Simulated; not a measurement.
Geometry relaxation of SiH$_{2}$Cl$_{2}$

SiH$_{2}$Cl$_{2}$, computed with RKS PBE0-D4/def2-SVP.

The input holds or restrains some coordinates. It belongs to a series of runs on one base structure; here: pulled along the bonds that form and break, towards end A.

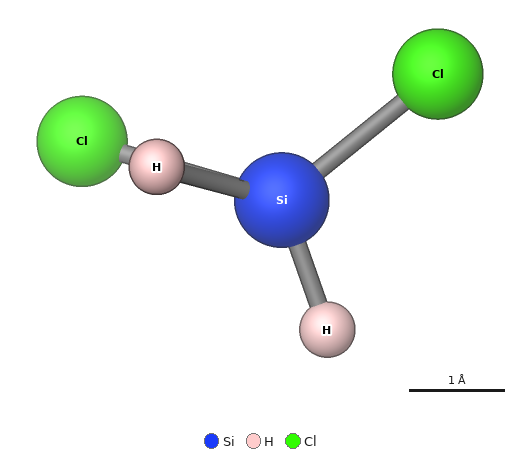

Figure 1. The input geometry (ball-and-stick view, seen on its broad side). Bond lengths as drawn: Cl–Si 2.13 to 2.33 Å and H–Si 1.46 to 1.66 Å.

Input:
```yaml
crystal:
  periodic: [false, false, false]
  atoms:
    - { symbol: Si, position_ang: [0.0, 0.0, 0.0] }
    - { symbol: H, position_ang: [0.6625, 0.0, 1.522] }
    - { symbol: Cl, position_ang: [2.2646, 0.0, 0.5484] }
    - { symbol: H, position_ang: [-0.6877, 1.1914, -0.4862] }
    - { symbol: Cl, position_ang: [-1.0032, -1.7381, -0.7093] }
basis:
  gaussian: { orbitals: def2-SVP }
hamiltonian:
  xc: pbe0
  dispersion: d4
relax:
  f_tol: 0.15
  max_steps: 25
  restrain:
    - { distance: [1, 2], at: 2.57, k: 30.0 }
    - { distance: [0, 1], at: 1.46, k: 30.0 }
    - { distance: [0, 2], at: 2.13, k: 30.0 }
```

Launch command:
```bash
dft run input.yaml --threads 1 --pin off --max-ram 2048MiB --backend cpu --events-out ev --progress --plain --runs-dir out
```

What the program printed:
```
The last accepted step is kept in [file] (removed where the run ends without a failure and the disk answers)
Engine: dft, aarch64-unknown-linux-gnu
Functional definition: PBE0
  parameter a = 0.25
  parameter kappa = 0.804
  parameter beta = 0.06672455060314922
  exchange = (1 - a)*pbe_x(kappa = kappa, mu = beta*pi^2/3) + a*exact_x
  correlation = pbe_c(beta = beta)
628 factors; integrals over basis functions are off by at most 3.4e-4 eV
mean field evaluation 1: about -32932.3807 eV, gradient 1.5e1 eV
mean field evaluation 2: about -32931.4191 eV, gradient 2.4e1 eV
mean field evaluation 4: about -32933.1450 eV, gradient 7.1e-1 eV
mean field evaluation 8: about -32933.1483 eV, gradient 8.5e-3 eV
mean field -32933.14833681 eV, -1210.2708784879 hartree, gradient 3.4e-5 eV, S^2 0.000000; 0 other end points of the search recorded, 0 dependent functions left out
the calculation of the forces begins
reference -32933.14835680 eV, -1210.2708792225 hartree; 25, 25 occupied and 39, 39 virtual orbitals, 628 factors
relax step   1: F+E_penalty+E_count = -32933.24786207 eV  Δ(F+E_penalty+E_count) = +0.000e0 eV  max|allowed force component| = 3.993e0 eV/Å  E_restraint = 8.45090694 eV  max|allowed force component, restraints' pulls added| = 2.369e1 eV/Å  Δτ_max = 0.0000 Å  (24 SCF iters, accepted)
  distance H 1 - Cl 2 = 1.8747 Å
  distance Si 0 - H 1 = 1.6599 Å
  distance Si 0 - Cl 2 = 2.3301 Å
these checks for a lower state are left out or cut short: starts, cluster_reference, orbital_swaps, neighbouring_geometries, increment
628 factors; integrals over basis functions are off by at most 5.1e-4 eV
mean field evaluation 16: about -32934.3654 eV, gradient 3.8e-1 eV
mean field -32934.36775149 eV, -1210.3156911510 hartree, gradient 9.3e-6 eV, S^2 0.000000; 0 other end points of the search recorded, 0 dependent functions left out
the calculation of the forces begins
reference -32934.36777154 eV, -1210.3156918877 hartree; 25, 25 occupied and 39, 39 virtual orbitals, 628 factors
relax step   2: F+E_penalty+E_count = -32934.46477635 eV  Δ(F+E_penalty+E_count) = -1.217e0 eV  max|allowed force component| = 2.276e0 eV/Å  E_restraint = 2.54305918 eV  max|allowed force component, restraints' pulls added| = 1.231e1 eV/Å  Δτ_max = 0.1991 Å  (28 SCF iters, accepted)
  distance H 1 - Cl 2 = 2.2037 Å
  distance Si 0 - H 1 = 1.5509 Å
  distance Si 0 - Cl 2 = 2.2946 Å
these checks for a lower state are left out or cut short: starts, cluster_reference, orbital_swaps, neighbouring_geometries, increment
628 factors; integrals over basis functions are off by at most 5.4e-4 eV
mean field -32935.24658335 eV, -1210.3479876262 hartree, gradient 1.1e-5 eV, S^2 0.000000; 0 other end points of the search recorded, 0 dependent functions left out
the calculation of the forces begins
reference -32935.24660325 eV, -1210.3479883573 hartree; 25, 25 occupied and 39, 39 virtual orbitals, 628 factors
relax step   3: F+E_penalty+E_count = -32935.34482622 eV  Δ(F+E_penalty+E_count) = -8.800e-1 eV  max|allowed force component| = 1.340e0 eV/Å  E_restraint = 0.22157612 eV  max|allowed force component, restraints' pulls added| = 3.681e0 eV/Å  Δτ_max = 0.1960 Å  (27 SCF iters, accepted)
  distance H 1 - Cl 2 = 2.4766 Å
  distance Si 0 - H 1 = 1.5063 Å
  distance Si 0 - Cl 2 = 2.1925 Å
these checks for a lower state are left out or cut short: starts, cluster_reference, orbital_swaps, neighbouring_geometries, increment
628 factors; integrals over basis functions are off by at most 6.7e-4 eV
mean field evaluation 32: about -32935.8221 eV, gradient 5.5e-4 eV
mean field -32935.82211631 eV, -1210.3691380725 hartree, gradient 1.6e-5 eV, S^2 0.000000; 0 other end points of the search recorded, 0 dependent functions left out
the calculation of the forces begins
reference -32935.82213617 eV, -1210.3691388023 hartree; 25, 25 occupied and 39, 39 virtual orbitals, 628 factors
relax step   4: F+E_penalty+E_count = -32935.92343068 eV  Δ(F+E_penalty+E_count) = -5.786e-1 eV  max|allowed force component| = 9.184e-1 eV/Å  E_restraint = 0.01684714 eV  max|allowed force component, restraints' pulls added| = 6.559e-1 eV/Å  Δτ_max = 0.1948 Å  (25 SCF iters, accepted)
  distance H 1 - Cl 2 = 2.5942 Å
  distance Si 0 - H 1 = 1.4736 Å
  distance Si 0 - Cl 2 = 2.1113 Å
these checks for a lower state are left out or cut short: starts, cluster_reference, orbital_swaps, neighbouring_geometries, increment
628 factors; integrals over basis functions are off by at most 6.8e-4 eV
mean field -32935.88720559 eV, -1210.3715300591 hartree, gradient 3.4e-5 eV, S^2 0.000000; 0 other end points of the search recorded, 0 dependent functions left out
the calculation of the forces begins
reference -32935.88722539 eV, -1210.3715307867 hartree; 25, 25 occupied and 39, 39 virtual orbitals, 628 factors
relax step   5: F+E_penalty+E_count = -32935.98946903 eV  Δ(F+E_penalty+E_count) = -6.604e-2 eV  max|allowed force component| = 1.120e0 eV/Å  E_restraint = 0.04209262 eV  max|allowed force component, restraints' pulls added| = 2.667e-1 eV/Å  Δτ_max = 0.0556 Å  (21 SCF iters, accepted)
  distance H 1 - Cl 2 = 2.6053 Å
  distance Si 0 - H 1 = 1.4592 Å
  distance Si 0 - Cl 2 = 2.0905 Å
these checks for a lower state are left out or cut short: starts, cluster_reference, orbital_swaps, neighbouring_geometries, increment
628 factors; integrals over basis functions are off by at most 6.8e-4 eV
mean field -32935.88920402 eV, -1210.3716035001 hartree, gradient 2.3e-5 eV, S^2 0.000000; 0 other end points of the search recorded, 0 dependent functions left out
the calculation of the forces begins
reference -32935.88922380 eV, -1210.3716042271 hartree; 25, 25 occupied and 39, 39 virtual orbitals, 628 factors
relax step   6: F+E_penalty+E_count = -32935.99134664 eV  Δ(F+E_penalty+E_count) = -1.878e-3 eV  max|allowed force component| = 1.150e0 eV/Å  E_restraint = 0.04194444 eV  max|allowed force component, restraints' pulls added| = 2.703e-2 eV/Å  Δτ_max = 0.0118 Å  (22 SCF iters, accepted)
  distance H 1 - Cl 2 = 2.6057 Å
  distance Si 0 - H 1 = 1.4564 Å
  distance Si 0 - Cl 2 = 2.0911 Å
```

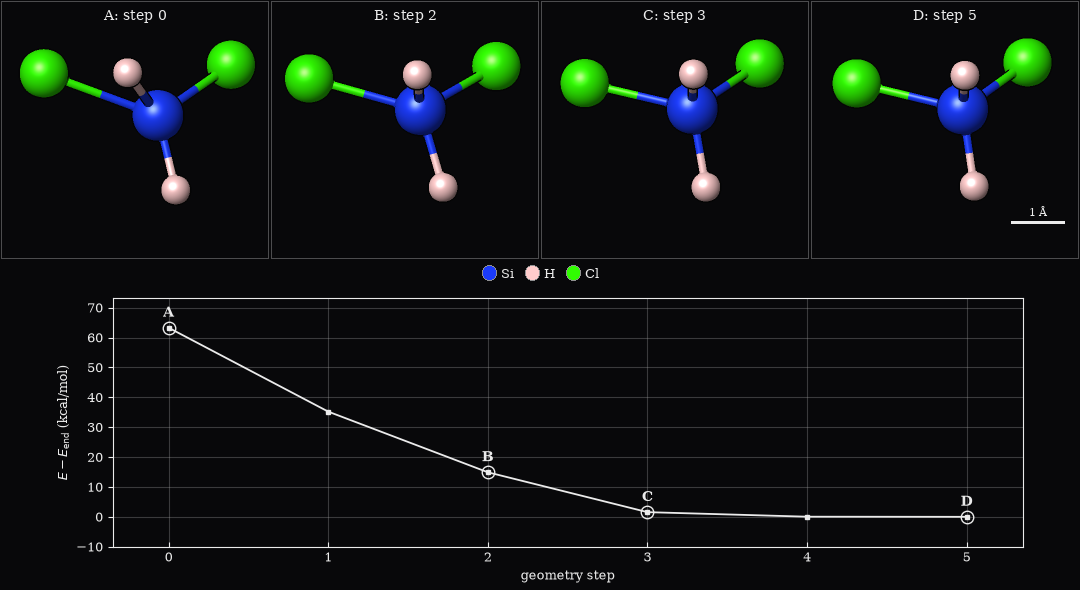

Figure 2. Frames of the restrained relaxation (ball-and-stick view, seen at a tilt) above the curves, on which the letters mark them (the first geometry is step 0 here and step 1 in the log).

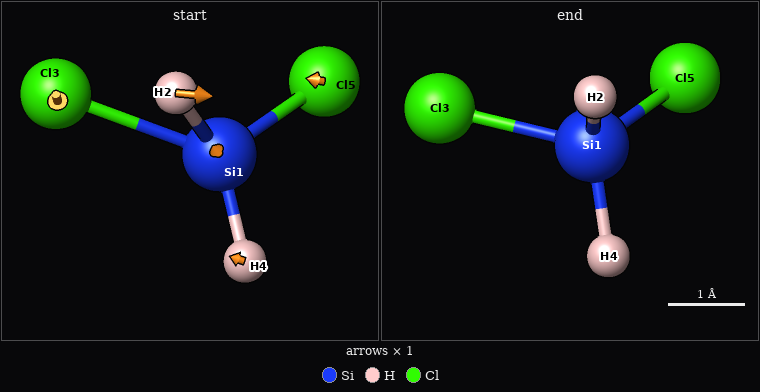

Figure 3. Before (left) and after (right) the restrained relaxation, at one scale (ball-and-stick view, seen at a tilt). The orange arrows give the displacements, at true length. The energy falls by 63.3 kcal/mol in 5 geometry steps. The largest force component goes from 4 to 1.2 eV/Å. The largest move after the best rigid fit is that of H2, 0.54 Å. Largest moves by element: H 0.54 Å, Cl 0.49 Å, Si 0.23 Å. Distances before and after: Si1–Cl3 2.330 → 2.091 Å, Si1–H2 1.660 → 1.456 Å, Si1–Cl5 2.128 → 2.049 Å, Si1–H4 1.459 → 1.482 Å. Among the angles that change: H2–Si1–Cl3 52.9° → 92.8°, Cl3–Si1–H4 122.4° → 111.5°, Cl3–Si1–Cl5 122.4° → 112.6°. (Atoms are counted from 1 in the order of the input.)

```
628 factors; integrals over basis functions are off by at most 6.8e-4 eV
mean field -32935.88920402 eV, -1210.3716035001 hartree, gradient 2.3e-5 eV, S^2 0.000000; 1 other end points of the search recorded, 0 dependent functions left out
the calculation of the forces begins
reference -32935.88922380 eV, -1210.3716042271 hartree; 25, 25 occupied and 39, 39 virtual orbitals, 628 factors
Total energy: -32935.99136642 eV, -1210.3753578991 hartree
Atom 0 at     0.112218    -0.007670     0.205283 Å, force     1.150486     0.004402     0.006229 eV/Å
Atom 1 at     0.133731    -0.028353     1.661402 Å, force    -0.845593    -0.008776     0.547311 eV/Å
Atom 2 at     2.198985    -0.033969     0.072589 Å, force    -0.318168     0.010367    -0.572954 eV/Å
Atom 3 at    -0.459007     1.196199    -0.443775 Å, force     0.006049    -0.018932     0.005587 eV/Å
Atom 4 at    -0.749728    -1.672907    -0.620598 Å, force     0.007225     0.012938     0.013828 eV/Å
Dipole moment:    -0.259015     0.185603     0.080490 e Å
```

Trajectory as extended XYZ (Å, eV, eV/Å), 6 frames, from step=1 to step=6:
```
5
Properties=species:S:1:pos:R:3:forces:R:3 step=1 energy=-32933.24786
Si    0.0000    0.0000    0.0000    1.5062  -1.4929   3.9925
H     0.6625    0.0000    1.5220   -3.4709  -0.1003  -0.9355
Cl    2.2646    0.0000    0.5484    0.6819   0.0352  -2.4373
H    -0.6877    1.1914   -0.4862    0.2782   0.4270  -0.7579
Cl   -1.0032   -1.7381   -0.7093    1.0047   1.1309   0.1381
5
Properties=species:S:1:pos:R:3:forces:R:3 step=2 energy=-32934.46478
Si    0.0749   -0.0101    0.0761    1.3499  -0.7696   2.0636
H     0.4707   -0.0019    1.5756   -2.2760  -0.1377  -0.6094
Cl    2.3442    0.0003    0.4154   -0.9738  -0.0157  -1.9066
H    -0.6712    1.1805   -0.4890    0.7247  -0.3344  -0.0712
Cl   -0.9825   -1.7155   -0.7031    1.1750   1.2573   0.5235
5
Properties=species:S:1:pos:R:3:forces:R:3 step=3 energy=-32935.34483
Si    0.1595   -0.0165    0.1320    0.4986  -0.2477   0.8871
H     0.2836   -0.0117    1.6331   -1.2312  -0.1155  -0.3246
Cl    2.3479   -0.0034    0.2649   -1.3404  -0.0482  -1.2646
H    -0.6267    1.1557   -0.4794    0.9686  -0.4921   0.2021
Cl   -0.9281   -1.6709   -0.6756    1.1044   0.9034   0.5000
5
Properties=species:S:1:pos:R:3:forces:R:3 step=4 energy=-32935.92343
Si    0.1242   -0.0175    0.2018    0.9184   0.2842  -0.0230
H     0.1661   -0.0379    1.6747   -0.9030  -0.0165   0.1996
Cl    2.2334   -0.0152    0.1077   -0.6376  -0.0453  -0.6610
H    -0.4909    1.1921   -0.4754    0.3446  -0.4354   0.3153
Cl   -0.7966   -1.6681   -0.6340    0.2777   0.2131   0.1691
5
Properties=species:S:1:pos:R:3:forces:R:3 step=5 energy=-32935.98947
Si    0.1119   -0.0089    0.2027    1.1205   0.2506   0.0558
H     0.1332   -0.0354    1.6614   -0.8464   0.0135   0.4920
Cl    2.1982   -0.0364    0.0729   -0.2999   0.0180  -0.5808
H    -0.4621    1.2066   -0.4484    0.0825  -0.1916   0.0930
Cl   -0.7450   -1.6726   -0.6138   -0.0567  -0.0905  -0.0600
5
Properties=species:S:1:pos:R:3:forces:R:3 step=6 energy=-32935.99135
Si    0.1122   -0.0077    0.2053    1.1505   0.0044   0.0062
H     0.1337   -0.0284    1.6614   -0.8456  -0.0088   0.5473
Cl    2.1990   -0.0340    0.0726   -0.3182   0.0104  -0.5730
H    -0.4590    1.1962   -0.4438    0.0060  -0.0189   0.0056
Cl   -0.7497   -1.6729   -0.6206    0.0072   0.0129   0.0138
```

Key numbers:

| quantity | value |
| --- | --- |
| outcome | converged under the restraints of the input |
| total energy | −32935.9914 eV |
| mean-field energy | −32935.8892 eV |
| largest force (length of the vector) at the end, held atoms and coordinates included | 1.151 eV/Å |
| hardware | 1 thread of Arm Neoverse V2, 24 GiB of memory available, shared host |
| wall time | 11 s |
| peak memory | 0.12 GiB |
